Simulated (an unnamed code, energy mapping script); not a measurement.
**TiI2 in the CdI2 structure: J from the energies of magnetic orders**

Wanted: the magnetic order of TiI2 in the CdI2 structure, its couplings and an estimate of its ordering temperature, by LDA+U (2.4 eV).

Calculated with the unnamed code; LDA with U = 2.4 eV on Ti d, ortho-atomic projectors, starting moments of 0.5 μB, standard search for lower states, SCF threshold 1e-05 eV; plane waves, U on orthogonalised atomic orbitals unless named otherwise, collinear spin, no spin–orbit coupling.

In doubt: warnings of the run leave room for a lower electronic state (steps 2, 3, 4), so energies may not be the lowest and differences between runs may mislead.

## (1) The structure

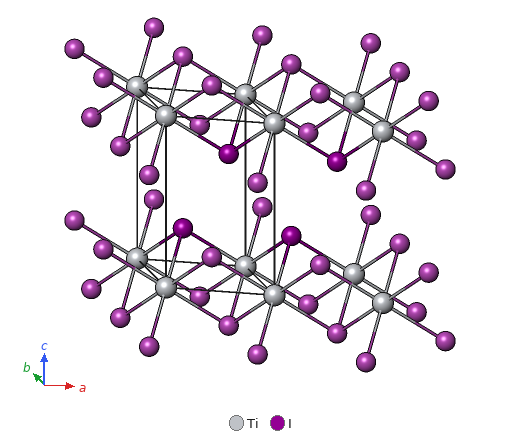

Start, viewed slightly off an axis; titanium light grey, iodine purple. 2×1×1 cells are drawn. Some periodic images of atoms are drawn too.

Coordinates:

```cif
data_structure
_symmetry_space_group_name_H-M 'P 1'
_symmetry_Int_Tables_number 1
_cell_length_a 4.2147
_cell_length_b 4.2147
_cell_length_c 6.6844
_cell_angle_alpha 90.000
_cell_angle_beta 90.000
_cell_angle_gamma 120.000
_cell_volume 102.83
loop_
_atom_site_label
_atom_site_type_symbol
_atom_site_fract_x
_atom_site_fract_y
_atom_site_fract_z
_atom_site_occupancy
Ti1 Ti 0.00000 0.00000 0.00000 1
I2 I 0.33333 0.66667 0.24793 1
I3 I 0.66667 0.33333 0.75207 1
```

This cell was built for the study (CdI2 prototype, lattice guessed from radii), not taken from an experiment; the compound need not form in this structure.

The cell was relaxed beforehand in the unnamed code under PBE with U = 3 eV on Ti d, ortho-atomic projectors, D3(BJ) dispersion, from parallel moments.

A Hubbard U penalises fractional filling of the shell. It raises the cost of virtual hops to the neighbours, so couplings that rest on such hops usually weaken. Settings are also changed on purpose: starting moments of 0.5 μB, standard search for lower states, SCF threshold 1e-05 eV.

## (2) Parallel start in cell A (6 atoms)

The parallel order is the zero of energy for this cell and mesh.

Input file input.yaml:

```yaml
crystal:
  lattice:
    - [-4.214663936, 0.0, 0.0]
    - [0.0, 0.0, -6.684390875]
    - [0.0, -7.300012074, 0.0]
  atoms:
    - { symbol: Ti, position: [0.5, 0.0, 0.5], spin: 0.5 }
    - { symbol: Ti, position: [0.0, 0.0, 0.0], spin: 0.5 }
    - { symbol: I, position: [0.500000001, 0.752073381, 0.166666666] }
    - { symbol: I, position: [0.0, 0.752073381, 0.666666666] }
    - { symbol: I, position: [0.0, 0.247926619, 0.333333334] }
    - { symbol: I, position: [0.499999999, 0.247926619, 0.833333334] }
magnetization:
  spin_polarized: true
kpoints:
  mp_grid: { grid: [6, 4, 4] }
hamiltonian:
  xc: lda
  hubbard:
    sites: [{ species: Ti, l: d, u_eff: 2.4 }]
    projectors: ortho-atomic
scf:
  occupations: { method: fermi_dirac, width: 0.05 }
  lower_state_search: standard
  convergence: { dr2_threshold: 1.0e-05 }
output:
  eigenvalues: true
```

Started as:

```bash
> dft run input.yaml --threads 4 --pin off --max-ram 8192MiB --backend cpu --events-out ev --progress --plain --runs-dir out
```

Numbers of over 12 decimals in the logs are rounded to 6 here.

Output:

```text
Engine: dft, aarch64-unknown-linux-gnu
Pseudopotentials: kind: paw
Pseudopotential: Ti, paw, valence charge 12, recommended cutoff 420 eV (normal), Ti.paw
Pseudopotential: I, paw, valence charge 17, recommended cutoff 420 eV (normal), I.paw
Functional definition: SPW92
  exchange = slater_x
  correlation = pw_c
Crystal: 6 atoms, lattice volume = 205.659 Å³
Basis set: ecut = 420 eV, 4009 PW (Γ)
Bands: 56, of which v1, the nominal top of the filled ones, is band 46 counted from 1 (45 counted from 0)
Symmetry: 8 space group operations
Space group: P-3m1 (ITA 164), of the structure as read, at distance tolerance 5.9e-5 Å
Magnetic group: BNS 164.85 (UNI 1315), of the structure as read, at distance tolerance 5.9e-5 Å
k-points: 40 of 96
Non-local potential: Ti, projectors of the file, l = 0: 3, l = 1: 2, l = 2: 3, l = 3: 1
Non-local potential: I, projectors of the file, l = 0: 2, l = 1: 2, l = 2: 2, l = 3: 2
PAW form: soft (Blöchl's): semilocal exchange-correlation on the pseudo side does not see the compensation charge
PAW frozen core: Ti, regenerated for the run's functional, and the local potential with it (the file was generated under x = pbe(κ = 0.804, μ = 0.219515), c = pbe(β = 0.066725))
PAW frozen core: I, regenerated for the run's functional, and the local potential with it (the file was generated under x = pbe(κ = 0.804, μ = 0.219515), c = pbe(β = 0.066725))
PAW one-centre angular grid: Ti, 590 points (default); XC on 64 Gauss nodes
PAW one-centre angular grid: I, 590 points (default); XC on 64 Gauss nodes
Initial density: superposition of atomic densities (chi_scale 0.1, normalization cell, long waves kept (reshape's long-wave potential 0.06 eV rms))
Starting moments: Σ|m| = 1 μB on 2 of 6 sites
Initial wavefunctions: pseudopotential atomic-orbital guess
Functional: x = slater, c = lda
SCF iter   1: F=—  HF=-34326.844367 eV  |F-HF|=—  |Δ(HF+E_count)|=         —  Δρ=7.38e-2 (↑7.38e-2 ↓2.03e-2)  dr2=3.93e1  dr2_m=2.28e0  M=3.832 μB ∫|m|=4.075 μB  β_m=1.00  ethr=3.10e-3  ⟨swp⟩=9.2  Hψ=20207  notcnv=0
preconditioner: auto → Kerker (q_TF=auto, 2.386 Å⁻¹)  [metal: Δε(μ)=0.006 eV  Ē_g=5.998 eV  σ=0.050 eV  W_gap=0.03  n_scr=42 (ndim 8)  ℏωp=15.5 eV  f_vac=0.059  D(μ)=12.94/eV (n_scr^D=136)]
spin=Collinear: Kerker preconditioning applied to the charge; magnetization (m = ρ↑ − ρ↓) channel mixes plain (no charge-response kernel on spin).
SCF iter   2: F=—  HF=-34324.058093 eV  |F-HF|=—  |Δ(HF+E_count)|=    2.79e0  Δρ=1.82e-2 (↑1.82e-2 ↓1.16e-2)  dr2=6.24e0  dr2_m=4.89e-2  M=4.000 μB ∫|m|=4.408 μB  β_m=1.00  ethr=3.10e-3  ⟨swp⟩=4.0  Hψ=10801  notcnv=0  defer=82
SCF iter   3: F=—  HF=-34323.957603 eV  |F-HF|=—  |Δ(HF+E_count)|=   1.00e-1  Δρ=1.32e-2 (↑1.32e-2 ↓7.42e-3)  dr2=2.30e0  dr2_m=3.29e-2  M=4.000 μB ∫|m|=4.413 μB  β_m=1.00  ethr=3.10e-3  ⟨swp⟩=3.0  Hψ=6413  notcnv=0  defer=79
SCF iter   4: F=—  HF=-34323.994793 eV  |F-HF|=—  |Δ(HF+E_count)|=   3.72e-2  Δρ=6.79e-3 (↑6.79e-3 ↓3.76e-3)  dr2=3.28e-1  dr2_m=1.18e-2  M=4.000 μB ∫|m|=4.294 μB  β_m=0.30  ethr=2.50e-3  ⟨swp⟩=3.9  Hψ=7264  notcnv=0  defer=84
SCF iter   5: F=—  HF=-34324.281618 eV  |F-HF|=—  |Δ(HF+E_count)|=   2.87e-1  Δρ=7.58e-3 (↑7.58e-3 ↓2.19e-3)  dr2=1.80e-1  dr2_m=2.98e-2  M=4.000 μB ∫|m|=4.329 μB  β_m=1.00  ethr=3.56e-4  ⟨swp⟩=3.4  Hψ=6806  notcnv=0  defer=148
SCF iter   6: F=—  HF=-34324.547234 eV  |F-HF|=—  |Δ(HF+E_count)|=   2.66e-1  Δρ=4.49e-3 (↑4.49e-3 ↓2.24e-3)  dr2=1.12e-1  dr2_m=4.66e-3  M=4.000 μB ∫|m|=4.352 μB  β_m=1.00  ethr=1.96e-4  ⟨swp⟩=3.9  Hψ=9218  notcnv=0  defer=163
SCF iter   7: F=—  HF=-34324.709838 eV  |F-HF|=—  |Δ(HF+E_count)|=   1.63e-1  Δρ=1.63e-3 (↑1.63e-3 ↓1.53e-3)  dr2=2.69e-2  dr2_m=3.02e-4  M=4.000 μB ∫|m|=4.321 μB  β_m=0.30  ethr=1.22e-4  ⟨swp⟩=3.3  Hψ=6666  notcnv=0  defer=231
SCF iter   8: F=—  HF=-34324.814601 eV  |F-HF|=—  |Δ(HF+E_count)|=   1.05e-1  Δρ=1.32e-3 (↑1.32e-3 ↓9.62e-4)  dr2=6.32e-3  dr2_m=7.38e-4  M=4.000 μB ∫|m|=4.290 μB  β_m=0.30  ethr=2.92e-5  ⟨swp⟩=3.4  Hψ=9036  notcnv=0  defer=231
Mixer restart at iter 8: flushing history
spin-set hold released at iteration 8 (site moments contracting): the magnetisation degrees of freedom join the quasi-Newton model from the next iteration; the mixer history was flushed
SCF iter   9: F=—  HF=-34324.870456 eV  |F-HF|=—  |Δ(HF+E_count)|=   5.59e-2  Δρ=7.26e-4 (↑7.26e-4 ↓6.69e-4)  dr2=2.34e-3  dr2_m=4.28e-4  M=4.000 μB ∫|m|=4.287 μB  β_m=0.65  ethr=6.87e-6  ⟨swp⟩=2.0  Hψ=6937  notcnv=0  defer=243
[...]
SCF 1 converged in 15 iterations: F = -34324.937903 eV  dr2 = 7.38e-7
  greatest PAW one-centre occupation: 1.000 electrons in one spin orbital (limit 2), on the I atom at site 5 (counted from 0), in its partial waves of l = 2
Bands: 58, of which v1, the nominal top of the filled ones, is band 46 counted from 1 (45 counted from 0)
Symmetry: 4 space group operations
Starting moments: Σ|m| = 3.44 μB on 2 of 6 sites
[...]
preconditioner: auto → Kerker (q_TF=auto, 2.386 Å⁻¹)  [metal: Δε(μ)=0.006 eV  Ē_g=6.843 eV  σ=0.050 eV  W_gap=0.03  n_scr=42 (ndim 8)  ℏωp=15.5 eV  f_vac=0.059  D(μ)=11.14/eV (n_scr^D=108)]
spin=Collinear: Kerker preconditioning applied to the charge; magnetization (m = ρ↑ − ρ↓) channel mixes plain (no charge-response kernel on spin).
[...]
spin-set hold released at iteration 10 (site moments contracting): the magnetisation degrees of freedom join the quasi-Newton model from the next iteration; the mixer history was flushed
[...]
SCF iter  15: F=—  HF=-34324.955033 eV  |F-HF|=—  |Δ(HF+E_count)|=   4.57e-5  Δρ=7.17e-5 (↑7.17e-5 ↓7.17e-5)  dr2=1.07e-5  dr2_m=4.30e-6  M=0.000 μB ∫|m|=4.137 μB  β_m=0.98  ethr=3.93e-8  ⟨swp⟩=2.0  Hψ=4024  notcnv=0  defer=147
SCF iter  16: F=—  HF=-34324.955095 eV  |F-HF|=—  |Δ(HF+E_count)|=   6.21e-5  Δρ=6.03e-5 (↑6.03e-5 ↓6.03e-5)  dr2=7.19e-6  dr2_m=3.15e-6  M=0.000 μB ∫|m|=4.137 μB  β_m=0.74  ethr=1.09e-8  ⟨swp⟩=14.2  Hψ=9539  notcnv=0
iter 17 did not close the SCF: its close was put off for a magnetic moment that had not settled (scf_convergence_deferred on its scf_iter line)
SCF iter  17: F=-34324.955194 eV  HF=-34324.955189 eV  |F-HF|=5.29e-6  |Δ(HF+E_count)|=   9.36e-5  Δρ=4.30e-5 (↑4.30e-5 ↓4.30e-5)  dr2=4.27e-6  dr2_m=1.61e-6  M=0.000 μB ∫|m|=4.137 μB  β_m=0.73  ethr=7.82e-9  ⟨swp⟩=6.7  Hψ=8449  notcnv=0
SCF iter  18: F=-34324.955259 eV  HF=-34324.955258 eV  |F-HF|=1.11e-6  |Δ(HF+E_count)|=   6.90e-5  Δρ=2.50e-5 (↑2.50e-5 ↓2.50e-5)  dr2=1.84e-6  dr2_m=5.50e-7  M=0.000 μB ∫|m|=4.137 μB  ethr=4.64e-9  ⟨swp⟩=5.0  Hψ=9321  notcnv=0
SCF 2 converged in 18 iterations: F = -34324.955259 eV  dr2 = 1.84e-6
WARN: the input gives starting moments of one sign, and an SCF from antiferromagnetic starting moments (-1.72, 1.72, 0.00, 0.00, 0.00, 0.00 Bohr magnetons, atom by atom) closed 17.36 meV lower in free energy than the state that the run had reached (-34324.937903 eV): every number and product of the report is of that SCF, unless a later one, a look outside its group or a two-sided probe led on from there, or a search from the state of the run's own order led to another. It is not held to 4 operations of the crystal's symmetry, which are not found to keep those moments or, where shells were raised to Hund's moment, may not keep their filling. [rest of the remark cut]
Symmetry: 2 space group operations
k-points: 52 of 96
Initial density: read from a saved state, or passed on in memory by an earlier SCF of this step, an earlier step, the calling program or the single point that the run made first
Starting moments: Σ|m| = 3.44 μB on 2 of 6 sites; this step starts from the density that it was given
Initial wavefunctions: those read from a saved state, or passed on in memory by an earlier step or the calling program
the translation (0.5, 0, 0.5) carries every atom to within crystal.symmetry.tolerance of an atom of its element with the starting moment reversed, but both spin channels are solved: the run starts from a saved state that isn't shown to keep it, or this solve from the single point that its walk made first
iter 1 solved again at ethr=2.00e-9 eV; its pass at ethr=1.09e-6 eV (dr2=1.84e-6 eV) is discarded
SCF iter   1: F=—  HF=-34324.955258 eV  |F-HF|=—  |Δ(HF+E_count)|=         —  Δρ=2.51e-5 (↑2.51e-5 ↓2.51e-5)  dr2=1.84e-6  dr2_m=5.50e-7  M=0.000 μB ∫|m|=4.137 μB  ethr=2.00e-9  ⟨swp⟩=1.1  Hψ=26730  notcnv=0
preconditioner: auto → Resta (q_TF=auto, 2.386 Å⁻¹)  ε∞=4.5  [insulator: Δε(μ)=1.654 eV  Ē_g=8.315 eV  σ=0.050 eV  W_gap=1.00  n_scr=42 (ndim 8)  ℏωp=15.5 eV  f_vac=0.079  D(μ)=0.00/eV (n_scr^D=0)  ε∞_Penn≈4.5]
spin=Collinear: Resta preconditioning applied to the charge; magnetization (m = ρ↑ − ρ↓) channel mixes plain (no charge-response kernel on spin).
SCF iter   2: F=—  HF=-34324.950117 eV  |F-HF|=—  |Δ(HF+E_count)|=   5.14e-3  Δρ=5.95e-4 (↑5.95e-4 ↓5.95e-4)  dr2=1.49e-3  dr2_m=3.99e-5  M=-0.000 μB ∫|m|=4.138 μB  ethr=1.09e-6  ⟨swp⟩=2.0  Hψ=25250  notcnv=0
SCF iter   3: F=—  HF=-34324.955250 eV  |F-HF|=—  |Δ(HF+E_count)|=   5.13e-3  Δρ=6.35e-5 (↑6.35e-5 ↓6.35e-5)  dr2=1.47e-5  dr2_m=2.18e-6  M=0.000 μB ∫|m|=4.138 μB  ethr=1.09e-6  ⟨swp⟩=1.0  Hψ=13563  notcnv=0
SCF iter   4: F=-34324.955270 eV  HF=-34324.955270 eV  |F-HF|=1.93e-7  |Δ(HF+E_count)|=   2.08e-5  Δρ=7.72e-6 (↑7.72e-6 ↓7.72e-6)  dr2=3.00e-7  dr2_m=2.09e-8  M=0.000 μB ∫|m|=4.137 μB  ethr=1.09e-8  ⟨swp⟩=2.0  Hψ=17539  notcnv=0
SCF 3 converged in 4 iterations: F = -34324.955270 eV  dr2 = 3.00e-7
SCF converged after 18 iterations
Magnetization: 0.0000 μB (46.0000 up, 46.0000 down)
Absolute magnetization: 4.1351 μB (∫|ρ↑−ρ↓|, with the PAW one-centre terms)
Spin contamination: 1.9897 ħ² per cell (⟨S²⟩ above its minimum at these occupations)
Per-site moments (μB) at R_I (Å): [(-1.668473, 1.214430), (1.668473, 1.214430), (-0.00618247, 1.214430), (0.00618247, 1.214430), (0.00618247, 1.214430), (-0.00618247, 1.214430)]
Free energy (F): -34324.955259 eV
Harris-Foulkes:  -34324.955258 eV  (|F-HF|=1.11e-6)
Internal energy: -34324.955259 eV  (E = F + TS)
E sigma→0 (E₀):  -34324.955259 eV
Entropy (-TS):   -0.000000 eV (-0.000 meV/atom)
Fermi energy:    7.606676 eV
--- Per-component energies (eV) ---
  E_band       = -1954.993322
  E_kinetic    = 1299.158979
  E_local      = -10481.523279  (includes V_loc(G=0)·N_el)
  E_nonlocal   = -308.101589
  E_hartree    = 5160.447495
  E_xc         = -698.753290
  E_vxc        = -753.170193  (∫ρ·V_xc dr)
  E_hubbard    = 1.752711  (on-site DFT+U / exact-exchange correction)
  E_vhub       = -3.065878  (the Hubbard potential's part of the band-sum identity)
  E_paw        = -20643.036455  (= ΣΔE_a)
  E_vpaw       = -2029.195049  (= ΣTr[D̂ρ^β])
  E_aug_tail   = 0.000416  (compensation charges beyond the density's cutoff)
  E_ewald      = -8658.677008
  E_core_change = 3.776761  (= ΣΔE_core)
  E_smearing   = -0.000000  (= −TS)
  E_closure    = 0.000000  (closes the sum)
  Σ components = -34324.955259   (vs F -34324.955259, Δ=0.00e0)
--- Band table (eV; the first three rows and the last of 80) ---
  k-point 0 ↑: bands = [... 42 lower, 5.4850, 5.7268, 6.1944, 6.4857, 8.4397, 9.1114, 9.3241, 9.3399, ... 8 higher]
  k-point 1 ↑: bands = [... 42 lower, 5.2828, 5.6168, 6.2672, 6.5639, 8.5150, 9.1084, 9.3513, 9.3735, ... 8 higher]
  k-point 2 ↑: bands = [... 42 lower, 5.1994, 5.2734, 6.3019, 6.6241, 8.5703, 9.1077, 9.3834, 9.4102, ... 8 higher]
  k-point 39 ↓: bands = [... 42 lower, 4.6981, 4.7082, 6.3082, 6.5466, 8.5713, 9.3814, 9.3822, 9.6445, ... 8 higher]
Occupation matrices written to <dir>
```

Elapsed: 1.8 min, on 4 threads of Arm Neoverse V1, shared host; peak memory 2.9 GiB.

The run ends antiferromagnetic, not as typed: a moment turned or collapsed in the SCF or in the program's search for a lower state.

## (3) Order 2: parallel, cell B of 6 atoms

The parallel order again, as the reference for this cell.

This run holds the same structure in another cell (b 6.684 → 7.300 Å, c 7.300 → 7.902 Å, α 90.0 → 117.5°, β 90.0 → 105.5°).

input.yaml, the sections that differ from step 2:

```yaml
crystal:
  lattice:
    - [-4.214663936, 0.0, 0.0]
    - [0.0, 7.300012074, 0.0]
    - [2.107331968, -3.650006037, -6.684390875]
  atoms:
    - { symbol: Ti, position: [0.0, 0.0, 0.0], spin: 0.5 }
    - { symbol: Ti, position: [0.5, 0.5, 0.0], spin: 0.5 }
    - { symbol: I, position: [0.876036691, 0.209370024, 0.752073381] }
    - { symbol: I, position: [0.376036691, 0.709370024, 0.752073381] }
    - { symbol: I, position: [0.123963309, 0.790629976, 0.247926619] }
    - { symbol: I, position: [0.623963309, 0.290629976, 0.247926619] }
kpoints:
  mp_grid: { grid: [7, 4, 7] }
# magnetization, hamiltonian, scf, output: as in step 2
```

Output:

```text
[...]
Crystal: 6 atoms, lattice volume = 205.659 Å³
Basis set: ecut = 420 eV, 4033 PW (Γ)
Bands: 56, of which v1, the nominal top of the filled ones, is band 46 counted from 1 (45 counted from 0)
Symmetry: 8 space group operations
[...]
k-points: 60 of 196
[...]
Starting moments: Σ|m| = 1 μB on 2 of 6 sites
[...]
SCF iter   1: F=—  HF=-34326.844669 eV  |F-HF|=—  |Δ(HF+E_count)|=         —  Δρ=7.39e-2 (↑7.39e-2 ↓2.03e-2)  dr2=3.94e1  dr2_m=2.29e0  M=3.843 μB ∫|m|=4.083 μB  β_m=1.00  ethr=3.10e-3  ⟨swp⟩=9.0  Hψ=30476  notcnv=0  defer=1
[...]
SCF iter  15: F=-34324.938101 eV  HF=-34324.938102 eV  |F-HF|=5.74e-7  |Δ(HF+E_count)|=   2.67e-7  Δρ=1.02e-5 (↑1.02e-5 ↓4.12e-6)  dr2=6.19e-7  dr2_m=2.37e-8  M=4.000 μB ∫|m|=4.258 μB  ethr=3.95e-10  ⟨swp⟩=2.7  Hψ=21564  notcnv=0
SCF 1 converged in 15 iterations: F = -34324.938101 eV  dr2 = 6.19e-7
[...]
Bands: 58, of which v1, the nominal top of the filled ones, is band 46 counted from 1 (45 counted from 0)
Symmetry: 4 space group operations
Starting moments: Σ|m| = 3.44 μB on 2 of 6 sites
[...]
SCF 2 converged in 20 iterations: F = -34324.955420 eV  dr2 = 1.28e-7
[...]
Symmetry: 2 space group operations
k-points: 99 of 196
[...]
SCF 3 converged in 4 iterations: F = -34324.955420 eV  dr2 = 3.66e-8
[...]
SCF converged after 20 iterations
an eigenvalue changed by more than its tolerance at an iteration that met the thresholds in force, so the SCF went on 1 time: the last check found none over its tolerance
Magnetization: 0.0000 μB (46.0000 up, 46.0000 down)
Absolute magnetization: 4.1357 μB (∫|ρ↑−ρ↓|, with the PAW one-centre terms)
[...]
Per-site moments (μB) at R_I (Å): [(-1.667973, 1.214430), (1.667973, 1.214430), (-0.00784823, 1.214430), (0.00784823, 1.214430), (-0.00784823, 1.214430), (0.00784823, 1.214430)]
Free energy (F): -34324.955420 eV
[...]
Internal energy: -34324.955420 eV  (E = F + TS)
E sigma→0 (E₀):  -34324.955420 eV
Entropy (-TS):   -0.000000 eV (-0.000 meV/atom)
Fermi energy:    7.604119 eV
[...]
--- Band table (eV; the first three rows and the last of 120) ---
  k-point 0 ↑: bands = [... 42 lower, 5.4852, 5.7268, 6.1758, 6.4584, 8.4553, 9.1510, 9.2456, 9.4540, ... 8 higher]
  k-point 1 ↑: bands = [... 42 lower, 5.4495, 5.4611, 6.1798, 6.4623, 8.4559, 9.1401, 9.2758, 9.4565, ... 8 higher]
  k-point 2 ↑: bands = [... 42 lower, 5.3841, 5.3947, 6.1872, 6.4708, 8.4508, 9.1169, 9.3452, 9.4397, ... 8 higher]
  k-point 59 ↓: bands = [... 42 lower, 4.6426, 4.8005, 6.3542, 6.5950, 8.5615, 9.2869, 9.4483, 9.5674, ... 8 higher]
Occupation matrices written to <dir>
```

Elapsed: 3.3 min, on 4 threads; peak memory 5.1 GiB; 13 min of CPU time.

The run ends antiferromagnetic, not as typed: a moment turned or collapsed in the SCF or in the program's search for a lower state.

## (4) Order 3: parallel, cell C of 9 atoms

A new cell needs its own zero of energy.

input.yaml, the sections that differ from step 3:

```yaml
crystal:
  lattice:
    - [0.0, 0.0, -6.684390875]
    - [0.0, 7.300012074, 0.0]
    - [6.321995904, -3.650006037, 0.0]
  atoms:
    - { symbol: Ti, position: [0.0, 0.0, 0.0], spin: 0.5 }
    - { symbol: Ti, position: [0.0, 0.333333333, 0.666666667], spin: 0.5 }
    - { symbol: Ti, position: [0.0, 0.666666667, 0.333333333], spin: 0.5 }
    - { symbol: I, position: [0.752073381, 0.333333333, 0.0] }
    - { symbol: I, position: [0.752073381, 0.666666667, 0.666666666] }
    - { symbol: I, position: [0.752073381, 0.0, 0.333333333] }
    - { symbol: I, position: [0.247926619, 0.333333333, 0.333333334] }
    - { symbol: I, position: [0.247926619, 0.666666667, 0.0] }
    - { symbol: I, position: [0.247926619, 0.0, 0.666666667] }
kpoints:
  mp_grid: { grid: [4, 4, 4] }
# magnetization, hamiltonian, scf, output: as in step 3
```

Output:

```text
[...]
Crystal: 9 atoms, lattice volume = 308.489 Å³
Basis set: ecut = 420 eV, 6071 PW (Γ)
Bands: 84, of which v1, the nominal top of the filled ones, is band 69 counted from 1 (68 counted from 0)
Symmetry: 36 space group operations
[...]
k-points: 13 of 64
[...]
Starting moments: Σ|m| = 1.5 μB on 3 of 9 sites
[...]
k-point 0 ↑: bands = [... 65 lower, 5.7244, 6.3346, 6.3346, 6.8209, 6.8209, 8.4815, 8.5191, 9.1955, ... 13 higher]
  k-point 1 ↑: bands = [... 65 lower, 5.5698, 6.3846, 6.4977, 6.6296, 6.8135, 8.5461, 8.5822, 9.1118, ... 13 higher]
  k-point 2 ↑: bands = [... 65 lower, 5.1148, 6.2687, 6.4237, 6.6476, 6.7824, 8.5278, 8.6413, 9.1190, ... 13 higher]
  k-point 12 ↓: bands = [... 65 lower, 4.8314, 6.4194, 6.5025, 8.5736, 9.1820, 9.2865, 9.4900, 9.5042, ... 13 higher]
Occupation matrices written to <dir>
[key lines of the parts left out:]
SCF converged after 18 iterations
Magnetization: 2.0000 μB (70.0000 up, 68.0000 down)
Free energy (F): -51487.425244 eV
Fermi energy:    7.641608 eV
```

It took 3.1 min on 4 threads; peak memory 3.4 GiB.

The run ends ferrimagnetic, not as typed: a moment turned or collapsed in the SCF or in the program's search for a lower state.

(Part 1 of 2 ends here.)

[Logs and program files are shortened in this print: banners, set-up blocks, solver, clock and traceback lines can be left out without a mark of their own.]

[Logs are printed without paths, hosts, clocks, repeated set-up lines and the standing remarks that a program may print on its own settings, such as how far it seeks lower states.]

[Hosts, paths, dates, database ids (printed as entryN), source tags and the programs' standing remarks are cut or masked in the printed files.]

[Where a cell is said to come from a database of computed structures, the database is the Materials Project.]
